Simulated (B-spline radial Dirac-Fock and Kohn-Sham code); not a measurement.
The flerovium atom, P3 (6p3/2) edge at 73.2 eV (a computed orbital energy). Level of theory: the first Born approximation on oscillator strengths in a Dirac–Hartree–Slater potential with a Latter tail, continuum alone (no white lines or fine structure); calculated with a radial B-spline solver.

What should this plot look like? Energy-differential cross section of an inner-shell edge in electron energy loss, for the beam voltage and collection angle in the key.

The spectrum shows a saw-tooth edge that is largest at threshold: 1100 b/eV just above threshold, 1100 b/eV at most and 3.1 b/eV 300 eV higher, for 80 kV, 5 mrad. Integrated over the first 100 eV that is 33000 b.

Here it is:

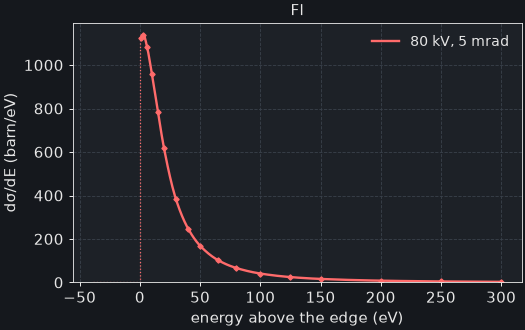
